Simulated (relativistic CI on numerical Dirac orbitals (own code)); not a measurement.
Relativistic CI calculation for Fe²⁺

Fe²⁺. Computed at this level: Dirac-Coulomb-Breit CI, KLI orbitals optimised for each configuration, model QED (radiative potential, 1s self-energy scaled to tabulated hydrogen-like ionisation energies), valence Slater integrals scaled by 0.9, multiplet model of core-to-valence dipole absorption in a parametric crystal field (relativistic CI on numerical Dirac orbitals, in-house).

### Input
```
atom Fe  Z=26  charge=2  electrons=24
nucleus A=56  rms_radius_fm=3.7377
hamiltonian dirac-coulomb  breit=on  qed=on  c_scale=1
orbitals kli  potential=per-configuration
slater_scale 0.9
correlation none
mixing on
configurations
  [Ar] 3d6
  [Ne] 3s2 3p5 3d7
end
absorption M2,3 T=300 lorentz=0.8 gauss=0.3
crystal_field D4h 10Dq=19700 Ds=430 Dt=810
```

Hardware: 1 CPU thread, shared host.

The program writes its results to a structured record and prints no log; tables and figures of this report are taken from that record.

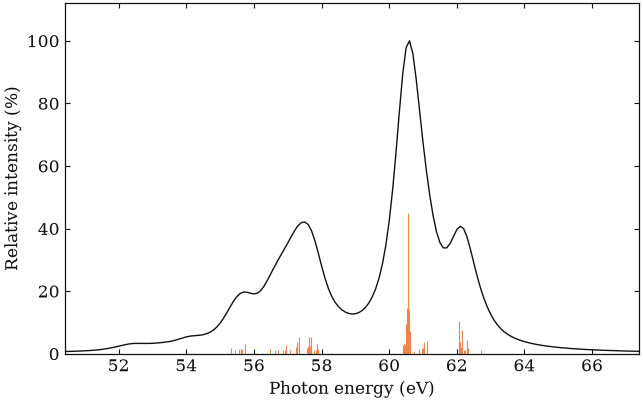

*M₂,₃ X-ray absorption of Fe²⁺, [Ar] 3d⁶, in a field of D4h symmetry with 10Dq = 19,700, Ds = 430, Dt = 810 cm⁻¹. Sticks are the strongest transitions, on a scale of their own. Multiplet model: relativistic Dirac–Coulomb–Breit theory, one configuration a step, Slater integrals scaled by 0.9, 300 K, Voigt broadening (Lorentzian 0.8 eV, Gaussian 0.3 eV full widths), computed with a radial Dirac CI code.*

The main maxima lie at 57.5 eV (42), 60.6 eV (100) and 62.1 eV (41), heights in % of the largest; the centroid is at 59.5 eV. The ground state has S = 2.00.

### Summary

- outcome: converged
- CPU time: 0.56 s

### Remarks

To bear in mind: free-ion energies, so absolute edge positions are off by a few eV from solids; core and valence shell share one n, so the strongest features autoionise and are far broader and can lie several eV off in experiment.
